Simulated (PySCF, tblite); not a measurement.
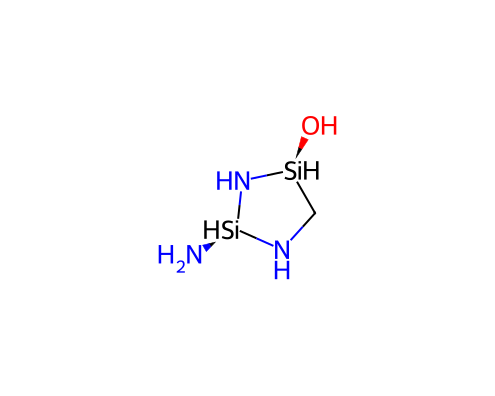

Transcribe the drawing into SMILES.

Answer. N[Si@@H]1NC[Si@H](O)N1

What is the molecular formula?

Answer. CH9N3OSi2.

An optimisation with GFN2-xTB gave a structure of which point group?

Answer. C1.

More results for the same structure follow; atom numbers are the same in all pictures, views and colours differ. The computed structure is the end point of a GFN2-xTB optimisation. A GFN2-xTB frequency run at this geometry shows a minimum.

**Shape**

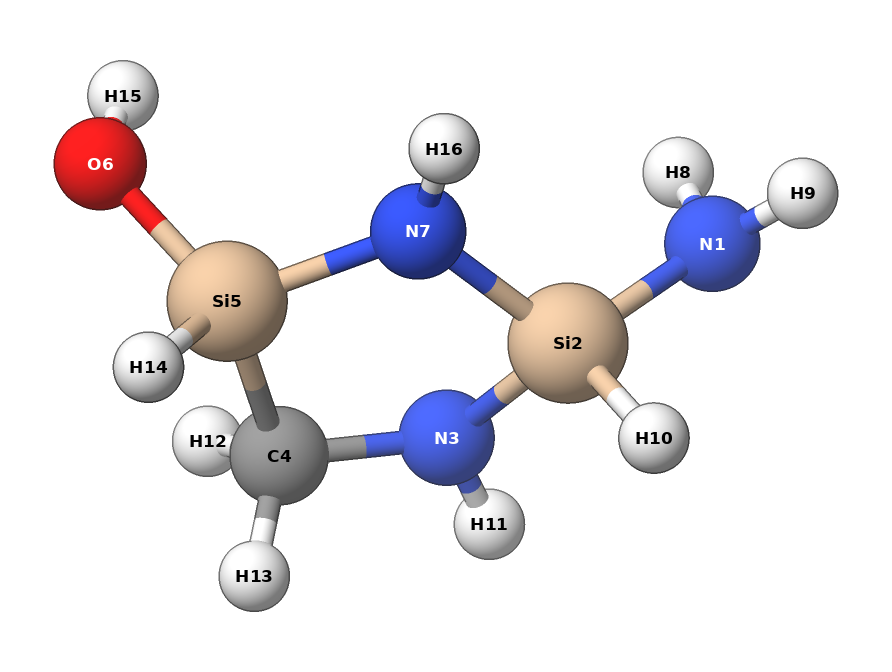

Atoms carry their numbers in the input. A GFN2-xTB frequency run at this geometry shows a minimum.

What is the geometry at N7?

Answer. N7 has 3 neighbours (Si2 at 1.74, Si5 at 1.72, H16 at 1.00 Å); the arrangement is trigonal planar.

What is the geometry at C4?

Answer. C4 has 4 neighbours (N3 at 1.45, Si5 at 1.91, H12 at 1.10, H13 at 1.10 Å); the arrangement is tetrahedral.

Describe the coordination of atom 6.

Answer. O6 has 2 neighbours (Si5 at 1.63, H15 at 0.95 Å); the arrangement is bent.

How are the neighbours of atom 2 arranged?

Answer. Si2 has 4 neighbours (N1 at 1.72, N3 at 1.71, N7 at 1.74, H10 at 1.47 Å); the arrangement is tetrahedral.

What is the dihedral angle N3–C4–Si5–N7?

Answer. 5° in size, that is syn (eclipsed).

**NMR shielding**

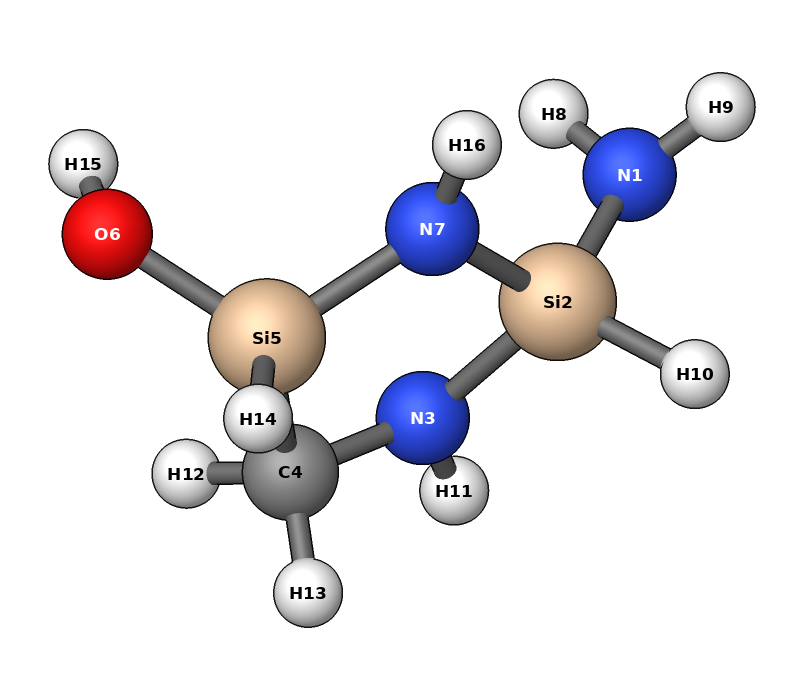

A GFN2-xTB frequency run at this geometry shows a minimum. Properties computed with GIAO PBE0/pcSseg-1 NMR shielding, non-relativistic, gas phase (PySCF 2.14.0). Principal shieldings σ11 ≤ σ22 ≤ σ33, span Ω = σ33 − σ11, skew κ = 3(σiso − σ22)/Ω.

Give the shielding tensors of the O atoms.

| atom | σ11 | σ22 | σ33 | σiso | Ω | κ |
| --- | --- | --- | --- | --- | --- | --- |
| O6 | 250.5 | 287.3 | 304.5 | 280.8 | 53.9 | −0.36 |

Shieldings and span in ppm.

**Electronic properties**

A GFN2-xTB frequency run at this geometry shows a minimum. Level of theory: PBE0/def2-SVPD, gas phase (PySCF 2.14.0). Excitations: vertical, linear response.

What is the lowest vertical singlet excitation?

Answer. 5.98 eV.

What is the dipole moment?

Answer. 1.71 D.

Estimate the mean static polarisability.

Answer. 84.9 bohr³.

Give the HOMO energy (Kohn–Sham orbital) at this level.

Answer. −6.71 eV.

**Ring current**

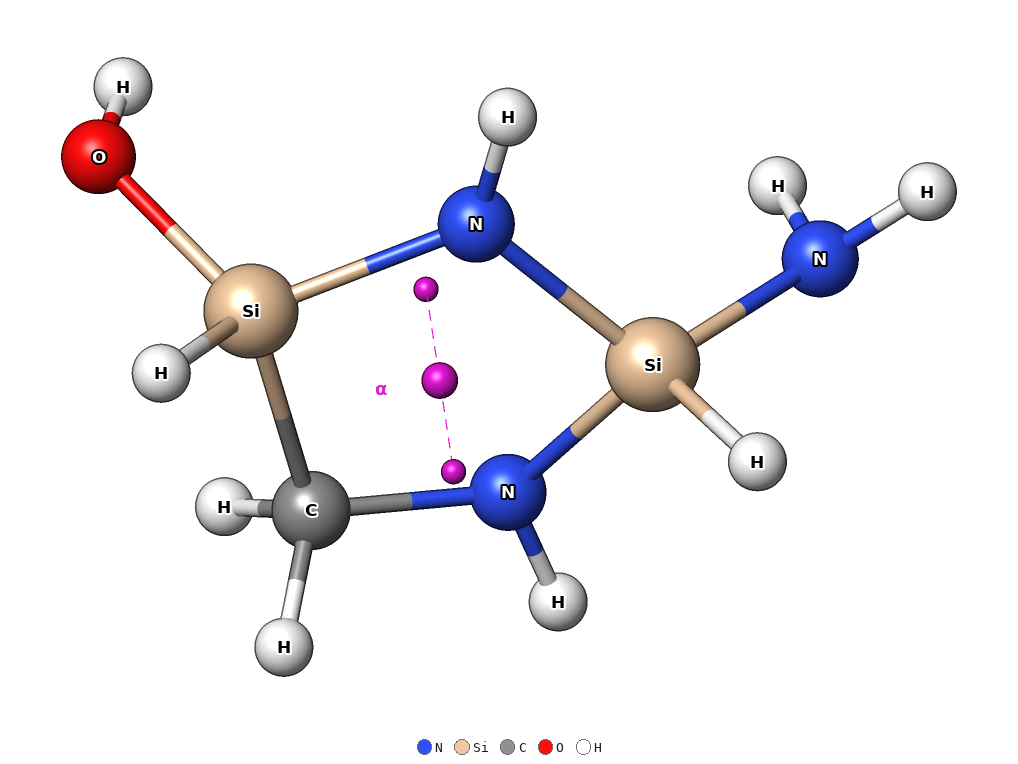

The small points mark where nucleus-independent chemical shifts (NICS) were computed: at the centre of each lettered ring and 1 Å above and below it. A GFN2-xTB frequency run at this geometry shows a minimum. Level of theory: GIAO PBE0/pcSseg-1 NMR shielding, non-relativistic, gas phase (PySCF 2.14.0).

Give NICS(0), NICS(1) and the out-of-plane component NICS(1)zz for each ring (means of the two sides).

| ring | members | NICS(0) | NICS(1) | NICS(1)zz |
| --- | --- | --- | --- | --- |
| α | CN2Si2 | −5.8 | −2.6 | −0.9 |

Values in ppm.

What do the values say about the ring currents?

Answer. Ring α: weak, as in a non-aromatic ring. NICS is one index among several.

The geometry is semi-empirical. Around Si such bond lengths and angles can be off by a tenth of an ångström or more and by several degrees, and values that hang on the shape move with them.

Wall time of the runs with 16 atoms in the input: PBE0/pcSseg-1 NMR shielding in PySCF, 29 s; TDDFT PBE0/def2-SVPD in PySCF, 53 s. They ran on one thread of Arm Neoverse V1. The hosts were shared with other jobs, which can slow a run.
